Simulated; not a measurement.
# The potential step between two gates: 2H-MoS2 bilayer, 2H (AA')

Two oppositely charged gates put a neutral stack in a displacement field D. The voltage between them is D/ε₀ times an electrical distance, shorter than the real one because the stack screens.

**Method.** Plane waves with PAW datasets (the program's set soft_1), PBE-D3(BJ); isolated slab, charged sheets 5 Å from the outer atoms behind model barriers, atoms held. Voltages count from the uncharged case.

| run | D/ε₀ (V/nm) | step in an electron's potential, upper less lower gate (eV) |
| --- | --- | --- |
| run 1 | −1.810 | −1.614 |
| run 2 | 0.000 | 0.000 |
| run 3 | 0.905 | 0.807 |
| run 4 | 1.810 | 1.614 |
| run 5 | 2.714 | 2.421 |
| run 6 | 3.619 | ? |

Q: Estimate the withheld value from the rows shown.

A least-squares line through the 5 rows shown has slope 0.8919 and intercept 0.0000; no row lies more than 0.001 eV off it. The size of the slope, 0.892 nm, is the electrical distance; the sheets are 1.920 nm apart, and screening reaches beyond the outer atoms. At 3.619 it gives 0.8919 × 3.619 + 0.0000 = 3.228 eV, beyond the rows fitted. Rounding and scatter of the rows alone allow about ±0.001 eV there.

The run itself gives 3.228 eV: a miss of 0.000 eV, or 0.0 % of the value. Screening stays linear to within 1 % over this range.

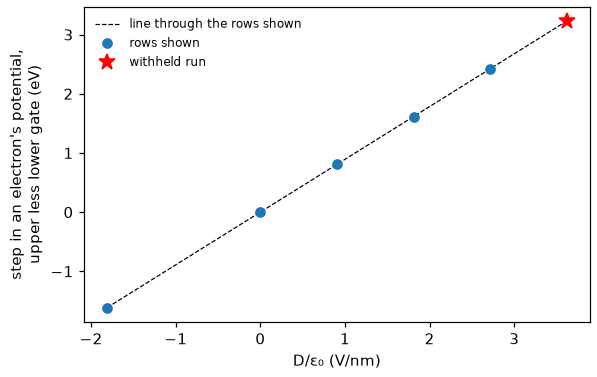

The fit and the withheld run.

Caveats: The gates are model sheets, not atoms.

Wall times in the study that this comes from, which may hold more runs than are used here (PBE-D3(BJ), MoS2, 6 atoms, cutoff 420 eV), all on 4 threads of Arm Neoverse V2, shared host:

| run | k-mesh | runs | wall time |
| --- | --- | --- | --- |
| cell relaxation | 12×12×1 | 1 | 32 s |
| SCF, bands and DOS | 30×30×1 | 3 | 54 to 68 s each |
| SCF and bands | 30×30×1 | 3 | 56 to 59 s each |
